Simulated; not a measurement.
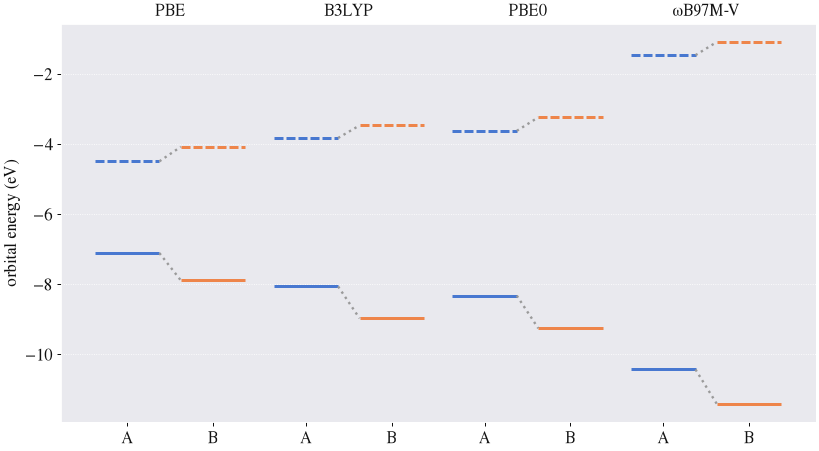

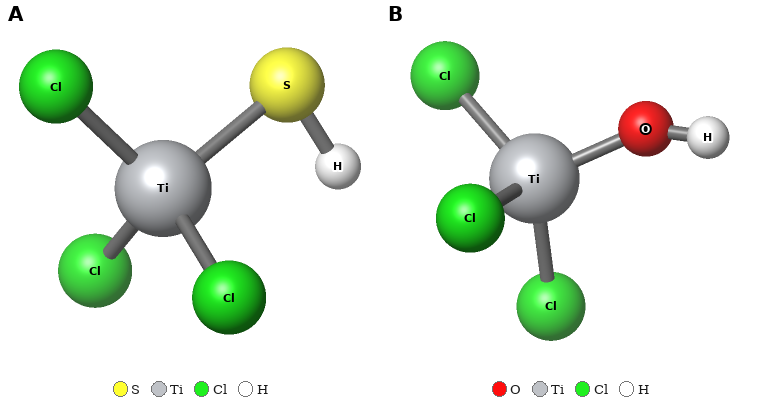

One change: A, TiHSCl₃ (SMILES [SH][Ti]([Cl])([Cl])[Cl]), becomes B, TiHOCl₃ (SMILES [OH][Ti]([Cl])([Cl])[Cl]). SH on Ti is replaced by OH. HOMO (solid) and LUMO (dashed) computed in def2-TZVPP at PBE0-D4/def2-TZVP geometries, both minima by their frequencies, gas phase.

### What does the change do to HOMO and LUMO?

PBE: the HOMO falls by 0.78 eV, the LUMO rises by 0.41 eV, and the separation goes from 2.62 to 3.81 eV. B3LYP: the HOMO falls by 0.91 eV, the LUMO rises by 0.36 eV, and the separation goes from 4.23 to 5.50 eV. PBE0: the HOMO falls by 0.93 eV, the LUMO rises by 0.39 eV, and the separation goes from 4.70 to 6.02 eV. ωB97M-V: the HOMO falls by 0.99 eV, the LUMO rises by 0.38 eV, and the separation goes from 8.97 to 10.33 eV.

### Do the functionals agree on the effect?

They agree on the direction for both levels; the HOMO shift lies between −0.99 and −0.78 eV and the LUMO shift between 0.36 and 0.41 eV, while the separations themselves differ by up to 6.5 eV between functionals.
